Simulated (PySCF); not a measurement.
# C₂H₈FGaO: NMR shifts at several levels of theory, part 2 of 2

PySCF 2.14.0. Atoms count from 0. Earlier steps stand in the parts before.

## Step 9: Nuclear shieldings: wB97X-D/pcSseg-1

Job settings and geometry (Å):

```
{"job": {"kind": "nmr", "xc": "wB97X-D", "basis": "pcSseg-1", "pop": false}, "charge": 0, "multiplicity": 1}
C     -0.707085    -1.120482    -0.625577
O     -0.299040    -0.210287     0.384600
C     -0.966633     1.041142     0.314981
Ga     1.799071    -0.006697     0.521238
F      1.821066     0.772004    -1.089140
H     -1.785199    -1.323574    -0.527204
H     -0.483438    -0.712120    -1.624089
H     -0.141322    -2.047881    -0.475128
H     -2.054492     0.885139     0.387074
H     -0.622989     1.640024     1.167245
H     -0.712345     1.558121    -0.623872
H      2.232496    -1.513572     0.478560
H      1.910046     1.020049     1.701153
```

Level: GIAO wB97X-D/pcSseg-1 NMR shielding, non-relativistic, gas phase.

Standard output:

```text
coarse grid: 48032 points
cycle   1  E = -2180.5895593375  dE = -3.369e-01  |g| = 1.152e+00  |ddm| = 2.934e+00
cycle   2  E = -2180.5097202100  dE =  7.984e-02  |g| = 1.403e+00  |ddm| = 1.269e+00
cycle   3  E = -2180.7411637641  dE = -2.314e-01  |g| = 1.042e-01  |ddm| = 7.517e-01
cycle   4  E = -2180.7424719053  dE = -1.308e-03  |g| = 5.614e-02  |ddm| = 7.928e-02
cycle   5  E = -2180.7428477035  dE = -3.758e-04  |g| = 6.815e-03  |ddm| = 3.156e-02
cycle   6  E = -2180.7428580375  dE = -1.033e-05  |g| = 3.372e-03  |ddm| = 9.363e-03
cycle   7  E = -2180.7428601966  dE = -2.159e-06  |g| = 8.962e-04  |ddm| = 2.967e-03
final grid: 101496 points
cycle   8  E = -2180.7427732407  dE = -1.156e-06  |g| = 1.552e-03  |ddm| = 2.539e-03
cycle   9  E = -2180.7427730976  dE =  1.431e-07  |g| = 1.880e-03  |ddm| = 1.623e-03
cycle  10  E = -2180.7427735607  dE = -4.631e-07  |g| = 7.979e-05  |ddm| = 8.832e-04
cycle  11  E = -2180.7427735623  dE = -1.558e-09  |g| = 4.623e-05  |ddm| = 9.765e-05
cycle  12  E = -2180.7427735626  dE = -3.720e-10  |g| = 1.222e-05  |ddm| = 3.622e-05
converged SCF energy = -2180.7427735626

GIAO shielding tensors (ppm)
atom      isotropic    diamagn.    paramagn.     s11        s22        s33       span
  0 C      121.766     247.368    -125.602     89.658     95.306    180.335     90.677
  1 O      325.072     400.270     -75.198    307.016    311.641    356.559     49.543
  2 C      121.997     247.461    -125.463     90.494     95.235    180.263     89.768
  3 Ga    1472.573    2639.147   -1166.575   1306.909   1362.014   1748.794    441.885
  4 F      385.774     478.665     -92.891    294.338    382.225    480.759    186.421
  5 H       28.234      29.695      -1.461     24.459     25.666     34.578     10.119
  6 H       27.666      30.473      -2.807     23.330     26.521     33.146      9.816
  7 H       27.495      30.106      -2.611     23.052     25.815     33.619     10.568
  8 H       28.277      29.751      -1.475     24.528     25.726     34.576     10.047
  9 H       27.530      30.102      -2.571     23.153     25.716     33.723     10.570
 10 H       27.559      30.466      -2.907     23.052     26.712     32.913      9.862
 11 H       26.772      29.050      -2.279     20.435     22.386     37.494     17.059
 12 H       26.775      29.032      -2.257     20.462     22.313     37.552     17.090
```

Run time: 18 s. Hardware: 1 thread of Arm Neoverse V1, shared host; peak memory 0.86 GiB.

Key values: δ C0 62.7, O1 8.1, Ga3 242, F4 -198.6, H11 4.61, H5 3.59 ppm (means over like atoms).

## Step 10: NMR shieldings: LC-wPBE/pcSseg-1

The job, as its differences from that of step 9:

```diff
@@ -1,2 +1,2 @@
-{"job": {"kind": "nmr", "xc": "wB97X-D", "basis": "pcSseg-1", "pop": false}, "charge": 0, "multiplicity": 1}
+{"job": {"kind": "nmr", "xc": "LC-wPBE", "basis": "pcSseg-1", "pop": false}, "charge": 0, "multiplicity": 1}
 C     -0.707085    -1.120482    -0.625577
```

With the program's defaults for keys left out, this is: GIAO LC-wPBE/pcSseg-1 NMR shielding, non-relativistic, gas phase.

Standard output:

```text
coarse grid: 48032 points
cycle   1  E = -2180.2013157919  dE = -3.035e-01  |g| = 1.236e+00  |ddm| = 2.917e+00
cycle   2  E = -2180.1585165155  dE =  4.280e-02  |g| = 1.401e+00  |ddm| = 1.229e+00
cycle   3  E = -2180.3703790510  dE = -2.119e-01  |g| = 9.490e-02  |ddm| = 6.990e-01
cycle   4  E = -2180.3716401143  dE = -1.261e-03  |g| = 5.083e-02  |ddm| = 7.589e-02
cycle   5  E = -2180.3719829064  dE = -3.428e-04  |g| = 9.653e-03  |ddm| = 3.309e-02
cycle   6  E = -2180.3720026949  dE = -1.979e-05  |g| = 2.919e-03  |ddm| = 1.133e-02
cycle   7  E = -2180.3720049792  dE = -2.284e-06  |g| = 8.514e-04  |ddm| = 3.493e-03
final grid: 101496 points
cycle   8  E = -2180.3719196351  dE = -1.573e-07  |g| = 1.099e-03  |ddm| = 1.505e-03
cycle   9  E = -2180.3719196313  dE =  3.848e-09  |g| = 1.221e-03  |ddm| = 1.120e-03
cycle  10  E = -2180.3719198516  dE = -2.203e-07  |g| = 5.518e-05  |ddm| = 5.560e-04
cycle  11  E = -2180.3719198462  dE =  5.444e-09  |g| = 2.881e-05  |ddm| = 7.435e-05
cycle  12  E = -2180.3719198486  dE = -2.415e-09  |g| = 1.084e-05  |ddm| = 4.874e-05
cycle  13  E = -2180.3719198486  dE = -2.728e-11  |g| = 2.122e-06  |ddm| = 1.034e-05
converged SCF energy = -2180.3719198486

GIAO shielding tensors (ppm)
atom      isotropic    diamagn.    paramagn.     s11        s22        s33       span
  0 C      126.313     247.436    -121.123     94.224     99.782    184.934     90.710
  1 O      336.277     399.748     -63.471    319.220    323.364    366.247     47.027
  2 C      126.530     247.542    -121.012     95.007     99.709    184.875     89.868
  3 Ga    1458.757    2639.001   -1180.244   1288.493   1352.238   1735.539    447.046
  4 F      396.234     478.174     -81.940    308.788    389.144    490.772    181.984
  5 H       28.171      29.674      -1.503     24.262     25.575     34.677     10.415
  6 H       27.630      30.439      -2.808     23.252     26.454     33.185      9.933
  7 H       27.444      30.059      -2.615     22.892     25.799     33.641     10.749
  8 H       28.212      29.731      -1.519     24.325     25.638     34.672     10.347
  9 H       27.479      30.060      -2.581     22.994     25.697     33.746     10.752
 10 H       27.527      30.433      -2.906     22.973     26.656     32.952      9.979
 11 H       26.848      29.047      -2.198     20.490     22.469     37.586     17.097
 12 H       26.853      29.026      -2.173     20.519     22.395     37.646     17.127
```

It took 27 s on 1 thread of Arm Neoverse V1, shared host; peak memory 0.9 GiB.

Key values: δ C0 62.1, O1 2.4, Ga3 247, F4 -190.4, H11 4.48, H5 3.58 ppm (means over like atoms).

## Step 11: Nuclear shieldings: PBE0/STO-3G

The job, as its differences from that of step 10:

```diff
@@ -1,2 +1,2 @@
-{"job": {"kind": "nmr", "xc": "LC-wPBE", "basis": "pcSseg-1", "pop": false}, "charge": 0, "multiplicity": 1}
+{"job": {"kind": "nmr", "xc": "PBE0", "basis": "STO-3G", "pop": true}, "charge": 0, "multiplicity": 1}
 C     -0.707085    -1.120482    -0.625577
```

Level: GIAO PBE0/STO-3G NMR shielding, non-relativistic, gas phase.

Standard output:

```text
coarse grid: 48032 points
cycle   1  E = -2154.1939189311  dE = -1.800e+00  |g| = 5.953e-01  |ddm| = 3.997e+00
cycle   2  E = -2121.2600906683  dE =  3.293e+01  |g| = 1.104e+01  |ddm| = 9.862e+00
cycle   3  E = -2152.8386708795  dE = -3.158e+01  |g| = 2.708e+00  |ddm| = 8.157e+00
cycle   4  E = -2154.2537849475  dE = -1.415e+00  |g| = 6.612e-01  |ddm| = 2.395e+00
cycle   5  E = -2154.3947583035  dE = -1.410e-01  |g| = 2.110e-01  |ddm| = 1.055e+00
cycle   6  E = -2154.4095411016  dE = -1.478e-02  |g| = 4.150e-02  |ddm| = 3.557e-01
cycle   7  E = -2154.4102581540  dE = -7.171e-04  |g| = 2.343e-02  |ddm| = 1.375e-01
cycle   8  E = -2154.4104565313  dE = -1.984e-04  |g| = 4.280e-03  |ddm| = 3.570e-02
cycle   9  E = -2154.4104780844  dE = -2.155e-05  |g| = 3.133e-03  |ddm| = 1.877e-02
cycle  10  E = -2154.4104952279  dE = -1.714e-05  |g| = 8.843e-04  |ddm| = 2.244e-02
cycle  11  E = -2154.4104999573  dE = -4.729e-06  |g| = 2.743e-04  |ddm| = 1.752e-02
final grid: 101496 points
cycle  12  E = -2154.4105223743  dE = -1.631e-07  |g| = 3.523e-04  |ddm| = 2.277e-03
cycle  13  E = -2154.4105222241  dE =  1.502e-07  |g| = 8.292e-04  |ddm| = 2.628e-03
cycle  14  E = -2154.4105224971  dE = -2.731e-07  |g| = 8.982e-05  |ddm| = 1.638e-03
cycle  15  E = -2154.4105225178  dE = -2.069e-08  |g| = 6.698e-05  |ddm| = 6.577e-04
cycle  16  E = -2154.4105225362  dE = -1.841e-08  |g| = 2.593e-05  |ddm| = 1.158e-03
cycle  17  E = -2154.4105225371  dE = -8.185e-10  |g| = 5.045e-06  |ddm| = 2.065e-04
converged SCF energy = -2154.4105225371

GIAO shielding tensors (ppm)
atom      isotropic    diamagn.    paramagn.     s11        s22        s33       span
  0 C      174.722     247.631     -72.909    142.686    156.889    224.590     81.904
  1 O      406.763     372.204      34.560    363.536    417.621    439.133     75.597
  2 C      175.116     247.673     -72.557    143.433    157.472    224.444     81.010
  3 Ga   -1917.384    2606.720   -4524.104  -3638.026  -2130.893     16.766   3654.792
  4 F      419.190     452.579     -33.389     42.454    320.389    894.727    852.273
  5 H       28.413      30.223      -1.810     23.727     24.711     36.801     13.075
  6 H       27.024      31.012      -3.988     22.569     26.083     32.419      9.850
  7 H       27.023      30.578      -3.555     21.852     28.408     30.809      8.957
  8 H       28.429      30.267      -1.838     23.652     24.801     36.834     13.182
  9 H       27.017      30.548      -3.531     21.957     28.136     30.958      9.000
 10 H       26.912      30.989      -4.076     22.181     26.303     32.254     10.073
 11 H       30.001      31.641      -1.640     11.320     34.124     44.560     33.240
 12 H       30.095      31.597      -1.502     11.309     34.397     44.578     33.269
```

Run time: 5.2 s. Hardware: 1 thread of Arm Neoverse V1, shared host; peak memory 0.51 GiB.

Key values: δ C0 59.8, O1 -65.1, Ga3 2571, F4 -114.8, H5 5.14, H11 2.56 ppm (means over like atoms).

## Step 12: Nuclear shieldings: PBE0/6-31G

The job, as its differences from that of step 11:

```diff
@@ -1,2 +1,2 @@
-{"job": {"kind": "nmr", "xc": "PBE0", "basis": "STO-3G", "pop": true}, "charge": 0, "multiplicity": 1}
+{"job": {"kind": "nmr", "xc": "PBE0", "basis": "6-31G", "pop": true}, "charge": 0, "multiplicity": 1}
 C     -0.707085    -1.120482    -0.625577
```

With the program's defaults for keys left out, this is: GIAO PBE0/6-31G NMR shielding, non-relativistic, gas phase.

Standard output:

```text
coarse grid: 48032 points
cycle   1  E = -2179.9382391956  dE = -2.631e-01  |g| = 7.263e-01  |ddm| = 3.015e+00
cycle   2  E = -2179.7269336007  dE =  2.113e-01  |g| = 1.332e+00  |ddm| = 1.809e+00
cycle   3  E = -2180.0341415452  dE = -3.072e-01  |g| = 8.900e-02  |ddm| = 1.238e+00
cycle   4  E = -2180.0349167221  dE = -7.752e-04  |g| = 6.974e-02  |ddm| = 1.350e-01
cycle   5  E = -2180.0358017526  dE = -8.850e-04  |g| = 5.702e-03  |ddm| = 4.937e-02
cycle   6  E = -2180.0358093768  dE = -7.624e-06  |g| = 1.942e-03  |ddm| = 6.374e-03
final grid: 101496 points
cycle   7  E = -2180.0358229251  dE =  1.678e-07  |g| = 2.303e-03  |ddm| = 3.770e-03
cycle   8  E = -2180.0358222984  dE =  6.268e-07  |g| = 3.019e-03  |ddm| = 4.204e-03
cycle   9  E = -2180.0358240860  dE = -1.788e-06  |g| = 3.888e-04  |ddm| = 2.425e-03
cycle  10  E = -2180.0358241174  dE = -3.144e-08  |g| = 1.010e-05  |ddm| = 3.420e-04
cycle  11  E = -2180.0358241174  dE = -2.001e-11  |g| = 6.771e-06  |ddm| = 1.360e-05
converged SCF energy = -2180.0358241174

GIAO shielding tensors (ppm)
atom      isotropic    diamagn.    paramagn.     s11        s22        s33       span
  0 C      140.540     246.515    -105.975    108.877    115.845    196.900     88.023
  1 O      323.165     395.455     -72.290    307.471    311.681    350.342     42.871
  2 C      140.789     246.606    -105.816    109.545    115.998    196.825     87.280
  3 Ga    1808.559    2634.750    -826.191   1678.696   1746.670   2000.311    321.615
  4 F      370.123     469.768     -99.645    270.190    361.387    478.793    208.603
  5 H       29.377      29.699      -0.321     25.291     26.975     35.866     10.576
  6 H       28.766      28.996      -0.230     24.288     27.550     34.460     10.172
  7 H       28.525      29.851      -1.325     23.506     26.918     35.153     11.647
  8 H       29.434      29.726      -0.292     25.365     27.058     35.878     10.513
  9 H       28.564      29.834      -1.271     23.626     26.820     35.245     11.619
 10 H       28.675      28.933      -0.258     23.996     27.765     34.265     10.269
 11 H       27.080      29.607      -2.528     20.371     23.026     37.842     17.471
 12 H       27.063      29.583      -2.520     20.374     22.926     37.889     17.515
```

It took 8.1 s on 1 thread of Arm Neoverse V1, shared host; peak memory 0.61 GiB.

This run: δ C0 58.9, O1 -4.7, Ga3 234, F4 -192.8, H11 5.54, H5 3.72 ppm (means over like atoms).

## Step 13: Comparing the runs: NMR shifts

Shifts (ppm), means over like atoms, with basis size and wall time:

```csv
run,C0,H11,H5,O1,Ga3,F4,functions,time
PBE0/pcSseg-1,62.5,4.65,3.58,12.4,235,-205.1,149,13 s
mPW1PW91/pcSseg-1,62.5,4.62,3.58,12.1,229,-205.1,149,13 s
WP04/pcSseg-1,63.4,3.91,3.50,16.7,147,-206.8,149,14 s
B97-2/pcSseg-1,61.9,4.57,3.58,13.0,219,-204.1,149,14 s
BHandHLYP/pcSseg-1,61.0,4.36,3.57,3.5,201,-198.3,149,13 s
CAM-B3LYP/pcSseg-1,63.0,4.62,3.62,13.2,243,-196.6,149,18 s
wB97X-D/pcSseg-1,62.7,4.61,3.59,8.1,242,-198.6,149,18 s
LC-wPBE/pcSseg-1,62.1,4.48,3.58,2.4,247,-190.4,149,27 s
PBE0/STO-3G,59.8,2.56,5.14,-65.1,2571,-114.8,46,5.2 s
PBE0/6-31G,58.9,5.54,3.72,-4.7,234,-192.8,79,8.1 s
```

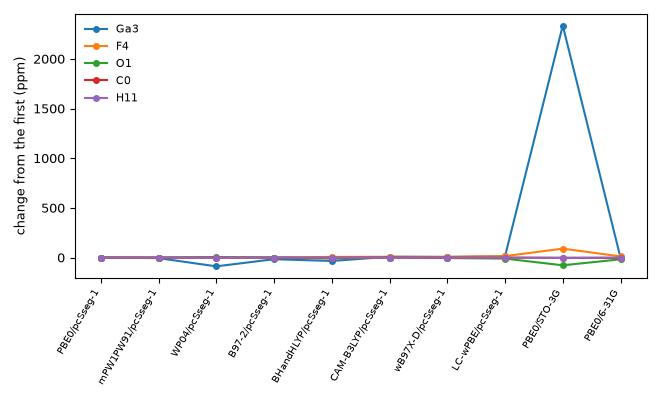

How five of the tabulated atoms move from run to run.

## Step 14: Summary of results

The summary covers parts 1 to 2.

| quantity | value |
| --- | --- |
| rotational constants (main isotopes) | 4.68, 2.04, 2.00 GHz |
| 13C shifts against TMS (PBE0/pcSseg-1, means over atoms taken as alike) | 62.5 ppm |
| 1H shifts against TMS (PBE0/pcSseg-1, means over atoms taken as alike) | 4.65, 3.58 ppm |
| 17O shifts against H2O (PBE0/pcSseg-1) | 12.4 ppm |
| 71Ga shifts against GaH4- (PBE0/pcSseg-1) | 235 ppm |
| 19F shifts against CFCl3 (PBE0/pcSseg-1) | -205.1 ppm |
| range of the shift of Ga3 | 147 to 2571 ppm |
| property runs in this session | 10, of which 0 failed and 1 gave unsound results |

**Reading.** Single values in the summary come from the first run of each kind that ended normally (PBE0/pcSseg-1), which need not be the best level. Over 15 steps the energy fell by 0.172 eV; of the close pairs, Ga3–F4 changed most, 1.735 to 1.789 Å. At PBE0/pcSseg-1: The largest span, 440 ppm, is at Ga3, where the paramagnetic term is -1164 ppm. In ppm, Ga3 moves most: its shift spreads over 2424 ppm, from 147 (WP04/pcSseg-1) to 2571 (PBE0/STO-3G). A minimal basis is unusable for shieldings, so that end is no result. Spin-orbit coupling is left out, which matters for shieldings and couplings at and beside the heavy atoms.
